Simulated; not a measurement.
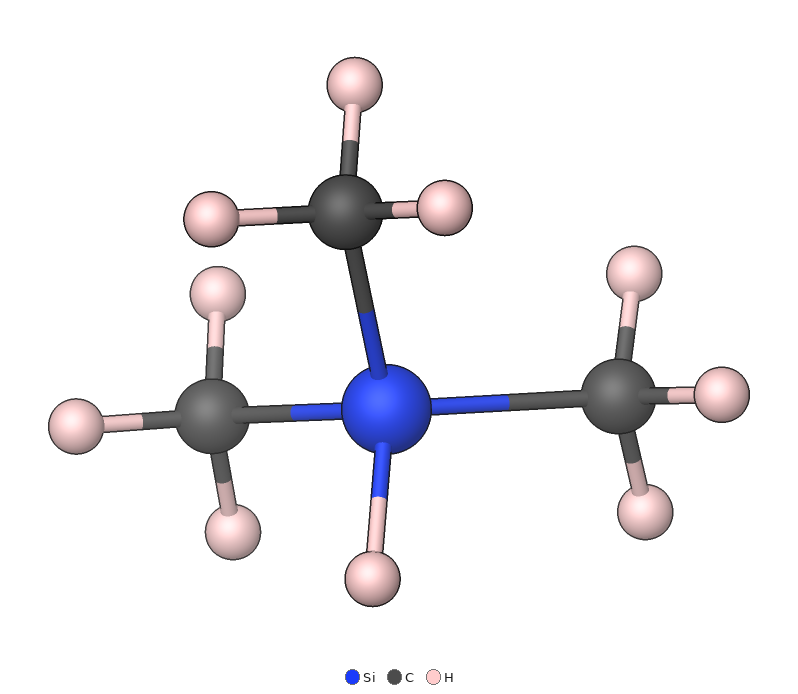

Ball-and-stick drawing of a structure. Every bond is drawn as one stick, whatever its order.

Description:

Formula C₃H₁₀Si. This geometry has C3v symmetry. Coordination: 1 Si tetrahedral; 3 C tetrahedral.

The parts below concern this one geometry. Atoms keep their numbers from picture to picture. The geometry was computed by an optimisation with PBE0-D4/def2-TZVP.

**Electronic properties**

Level of theory: RKS B3LYP-D4/6-31G.

What is the dispersion correction?

−39.7 kJ/mol.

**Thermal motion**

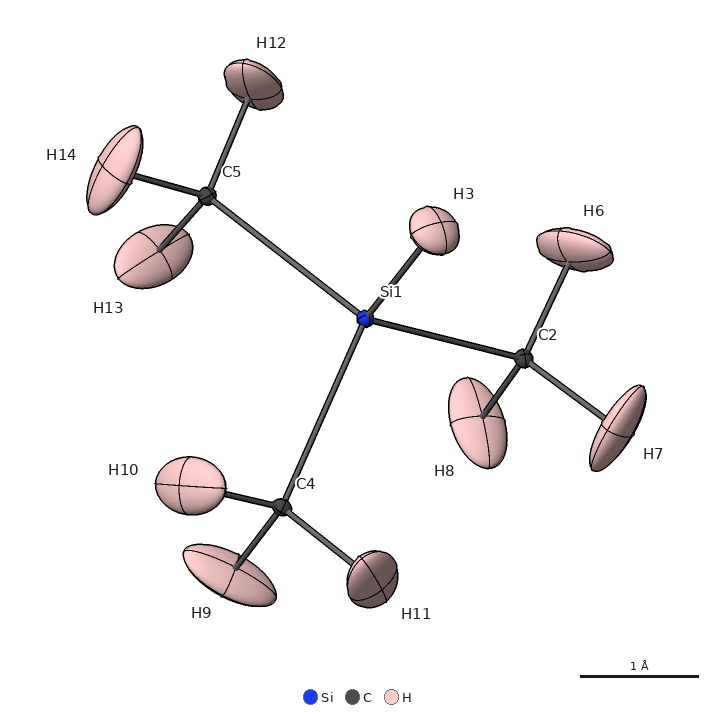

Displacement ellipsoids at the 50 % level, from the internal vibrations of the free molecule (harmonic, no overall translation or rotation; no half-axis is drawn under 0.075 Å). Vibrations computed with RKS PBE0-D4/def2-TZVP. Temperature: 200 K.

Give the displacement parameters, one line for each set of equivalent atoms.

```tsv
atom	U_eq (Å²)	rms amplitudes (Å)
Si1	0.0011	0.030, 0.030, 0.038
C2, C4, C5	0.0023	0.033, 0.051, 0.057
H3	0.0176	0.094, 0.149, 0.149
H6, H7, H10, H11…	0.0365	0.087, 0.160, 0.277
H8, H9, H13	0.0383	0.078, 0.161, 0.288
```

**Charges**

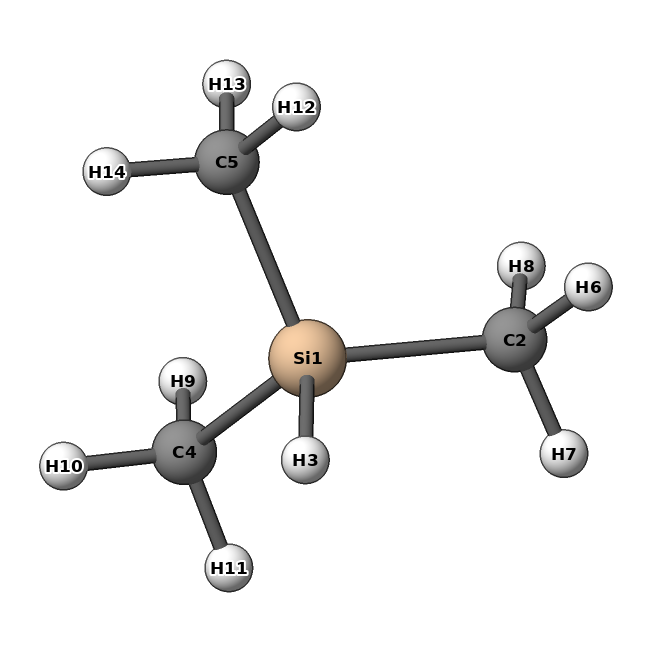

The questions are on Mulliken charges. Level of theory: RKS PBE0-D4/def2-TZVP.

Give the Mulliken charges atom by atom.

| atom | value (e) |
| --- | --- |
| Si1 | 0.32 |
| C2 | −0.49 |
| H3 | −0.05 |
| C4 | −0.49 |
| C5 | −0.49 |
| H6 | 0.14 |
| H7 | 0.14 |
| H8 | 0.13 |
| H9 | 0.13 |
| H10 | 0.14 |
| H11 | 0.14 |
| H12 | 0.14 |
| H13 | 0.13 |
| H14 | 0.14 |

Mulliken values depend strongly on the basis set and can even reverse the polarity of a bond.

Wall-clock times with 14 atoms in the input: B3LYP-D4/6-31G, 0.75 s; PBE0-D4/def2-TZVP, 68 s; PBE0-D4/def2-TZVP vibrational analysis, 2.7 min. They ran on 4 threads of Arm Neoverse V1. Launch command: `dft run in.yaml --threads 4 --pin off --events-out ev --progress --plain --max-ram 9574MiB`. This isn't a like-for-like benchmark. The hosts were shared with other jobs. The program was a development build.
